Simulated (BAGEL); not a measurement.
**SiHCl (SMILES [SiH]Cl) at HF/cc-pVTZ (density fitting with cc-pvqz-jkfit)**

What is the vertical singlet–triplet gap of SiHCl at HF/cc-pVTZ (density fitting with cc-pvqz-jkfit)? 

The results are computed with BAGEL 1.2.2.

2 further runs of the same task are left out: 2 set aside as unsound or not needed.

## Step 1: Starting point

SiHCl has 3 atoms, charge 0, and is taken as a singlet. SMILES: `[SiH]Cl`. The shape is that of a PBE0-D4/def2-TZVP optimisation.

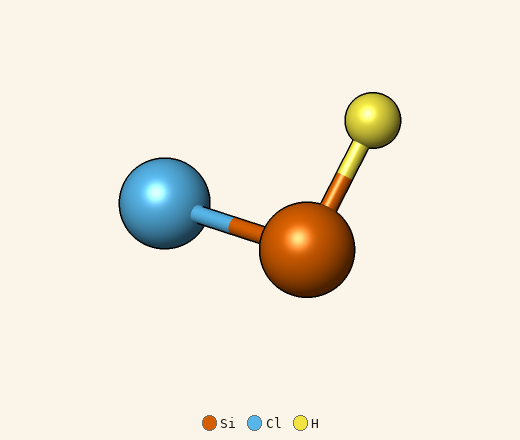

The structure, seen from a chosen angle (silicon orange, chlorine blue, hydrogen yellow).

## Step 2: The energy at HF/cc-pVTZ (density fitting with cc-pvqz-jkfit)

The input, input.json:

```json
{ "bagel": [

{
  "title": "molecule",
  "basis": "cc-pvtz.json",
  "df_basis": "cc-pvqz-jkfit",
  "angstrom": "true",
  "geometry": [
    { "atom": "Si", "xyz": [   -0.548300,    0.570970,   -0.233910 ] },
    { "atom": "Cl", "xyz": [    1.275420,    0.352820,    0.736230 ] },
    { "atom": "H", "xyz": [   -0.727130,   -0.923790,   -0.502320 ] }
  ]
},
{ "title": "hf" },
{ "title": "print", "file": "orbitals.molden", "orbitals": "true" }

]}
```

The basis set cc-pVTZ is read from a file made from the Basis Set Exchange's data (not shown).

Command:

```console
$ BAGEL_NUM_THREADS=1 BAGEL input.json > input.out
```

Output:

```text
* using 1 threads per process

  ===============================================================
  ===============================================================

  *** Geometry ***

  { "atom" : "Si", "xyz" : [     -1.036137,      1.078977,     -0.442026 ] },
  { "atom" : "Cl", "xyz" : [      2.410194,      0.666733,      1.391273 ] },
  { "atom" : "H", "xyz" : [     -1.374077,     -1.745710,     -0.949247 ] },

  Number of auxiliary basis functions:      347

  Since a DF basis is specified, we compute 2- and 3-index integrals:
    o Being stored without compression. Storage requirement is 0.019 GB

  Number of basis functions:       82
  Number of electrons      :       32

    * METHOD: MOLECULE                             0.15

  *** RHF ***

  === Nuclear Repulsion ===
    68.8355159980

      * DIIS with orbital gradients will be used.

  === RHF iteration (cc-pvtz.json) ===
      0       -749.00420723          0.00773191           0.04
      1       -749.03505284          0.00336819           0.04
      2       -749.04029094          0.00093361           0.04
      3       -749.04099192          0.00015631           0.04
      4       -749.04101811          0.00006684           0.04
      5       -749.04102258          0.00001859           0.04
      6       -749.04102292          0.00000493           0.04
      7       -749.04102295          0.00000119           0.04
      8       -749.04102295          0.00000049           0.04
      9       -749.04102295          0.00000014           0.03
     10       -749.04102295          0.00000004           0.03
     11       -749.04102295          0.00000002           0.04
     12       -749.04102295          0.00000001           0.04
    * SCF iteration converged.

    * Permanent dipole moment:
           (    0.423871,     0.080349,     0.240459) a.u.

    * METHOD: HF                                   0.62

    * METHOD: PRINT                                0.02

  ===============================================================
```

It took 2.7 s on 1 thread of Intel Xeon 6975P-C (Granite Rapids), shared host; peak memory 0.08 GiB.

## Step 3: The triplet at the same level

The input, job.json:

```json
{ "bagel" : [

{
  "title" : "molecule",
  "basis" : "cc-pvtz.json",
  "df_basis" : "cc-pvqz-jkfit",
  "angstrom" : true,
  "geometry" : [
    { "atom" : "Si", "xyz" : [   -0.548300,    0.570970,   -0.233910 ] },
    { "atom" : "Cl", "xyz" : [    1.275420,    0.352820,    0.736230 ] },
    { "atom" : "H", "xyz" : [   -0.727130,   -0.923790,   -0.502320 ] }
  ]
},
{
  "title" : "uhf",
  "nopen" : 2
},
{
  "title" : "print",
  "file" : "orbitals.molden",
  "orbitals" : true
}

]}
```

The basis set cc-pVTZ is read from a file made from the Basis Set Exchange's data (not shown).

Command:

```console
$ BAGEL_NUM_THREADS=1 BAGEL job.json > job.out
```

Output:

```text
* using 1 threads per process

  ===============================================================
  ===============================================================

  *** Geometry ***

  { "atom" : "Si", "xyz" : [     -1.036137,      1.078977,     -0.442026 ] },
  { "atom" : "Cl", "xyz" : [      2.410194,      0.666733,      1.391273 ] },
  { "atom" : "H", "xyz" : [     -1.374077,     -1.745710,     -0.949247 ] },

  Number of auxiliary basis functions:      347

  Since a DF basis is specified, we compute 2- and 3-index integrals:
    o Being stored without compression. Storage requirement is 0.019 GB

  Number of basis functions:       82
  Number of electrons      :       32

    * METHOD: MOLECULE                             0.15

  *** Open-shell HF ***

  === Nuclear Repulsion ===
    68.8355159980

      * DIIS with orbital gradients will be used.

  === UHF iteration (cc-pvtz.json) ===
      0       -748.94586515          0.01455282           0.09
      1       -748.98915304          0.00700287           0.09
      2       -748.99874110          0.00332854           0.09
      3       -749.00120657          0.00159421           0.09
      4       -749.00278675          0.00051560           0.09
      5       -749.00301314          0.00020629           0.09
      6       -749.00307849          0.00009207           0.09
      7       -749.00310092          0.00005529           0.08
      8       -749.00311210          0.00002001           0.07
      9       -749.00311277          0.00000815           0.07
     10       -749.00311285          0.00000310           0.07
     11       -749.00311288          0.00000158           0.07
     12       -749.00311288          0.00000080           0.07
     13       -749.00311288          0.00000035           0.08
     14       -749.00311288          0.00000026           0.08
     15       -749.00311288          0.00000019           0.08
     16       -749.00311288          0.00000009           0.07
     17       -749.00311288          0.00000003           0.07
     18       -749.00311288          0.00000002           0.06
     19       -749.00311288          0.00000001           0.06
    * SCF iteration converged.

    * S^2 (UHF) is 2.0085

    * Permanent dipole moment:
           (    0.621019,    -0.199881,     0.316001) a.u.

    * METHOD: UHF                                  1.70

    * METHOD: PRINT                                0.01

  ===============================================================
```

Run time: 4.2 s. Hardware: 1 thread of Intel Xeon 6975P-C (Granite Rapids), shared host; peak memory 0.14 GiB.

## Step 4: What came out

Level: HF/cc-pVTZ (density fitting with cc-pvqz-jkfit).

```
                                        quantity          value
                           singlet: total energy  -749.04102 Eh
                          singlet: dipole moment         1.26 D
                            singlet: HOMO energy       -9.49 eV
                            singlet: LUMO energy        0.26 eV
                          singlet: HOMO–LUMO gap        9.75 eV
                           triplet: total energy  -749.00311 Eh
                          triplet: dipole moment         1.84 D
                                   triplet: ⟨S²⟩          2.009
vertical energy of the triplet above the singlet       1.032 eV
```

At this shape the triplet lies 1.03 eV (24 kcal/mol) above the singlet.
